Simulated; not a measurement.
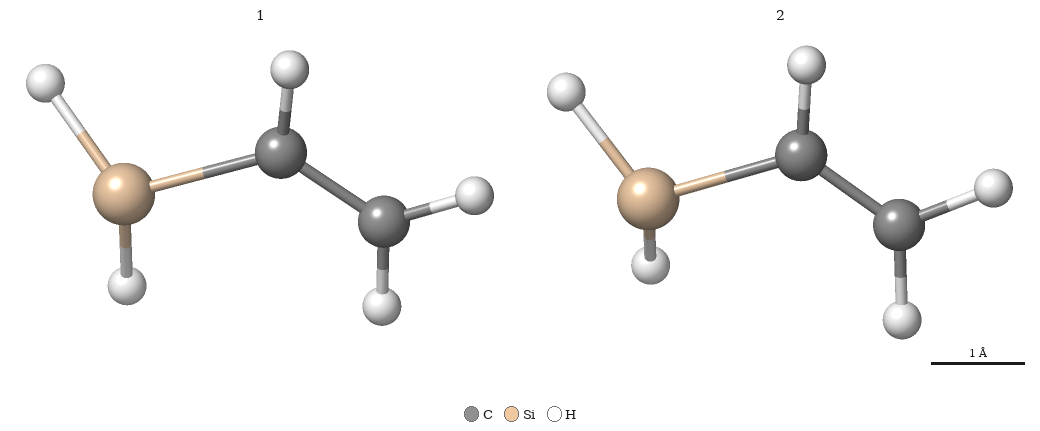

Two geometries of C$_{2}$H$_{5}$Si (multiplicity 2), drawn at one scale. One is the start of a relaxation, the other its converged end. Style: ball-and-stick. Shown at a tilt.

These are results of an electronic-structure code, UKS PBE-D4/6-31G*, not measurements. Set-up: collinear spin; force threshold 0.015 eV/Å; at most 40 steps.

**Which geometry has the lower energy?**

Structure 1 is the relaxed one. The run was meant to prepare an end point of a later path (inversion) calculation, from a guessed geometry; whether the relaxed structure still is that end point isn't judged here. Over 6 accepted moves (7 points after the start) the energy falls by 22.4 kJ/mol. Largest force component: 2.9 eV/Å at the start, 0.008 eV/Å at the end. The line search rejected the trial step at point 2 of the run, counted from 0. The largest move after the best rigid fit is that of an H atom, 0.29 Å. Largest moves by element: H 0.29 Å, Si 0.07 Å, C 0.07 Å. Among the contacts that change: C–H 1.151 → 1.097 Å, C–C 1.306 → 1.356 Å, C–Si 1.805 → 1.851 Å, H–Si 1.457 → 1.502 Å. Bond angles that change, for instance: C–C–H 126.9° → 122.0°, C–C–H 121.6° → 118.0°, C–C–H 118.7° → 122.0°.

Time and hardware: the PBE-D4/6-31G* relaxation behind this (8 atoms in its input) took 17 s of wall time on one thread of AMD EPYC 7R43 (Zen 3), with a peak memory of 0.15 GiB. The command was `dft run input.yaml --threads 1 --pin off --max-ram 2048MiB --backend cpu --events-out ev --progress --plain --runs-dir out`. The host was shared, and the program was a development build.
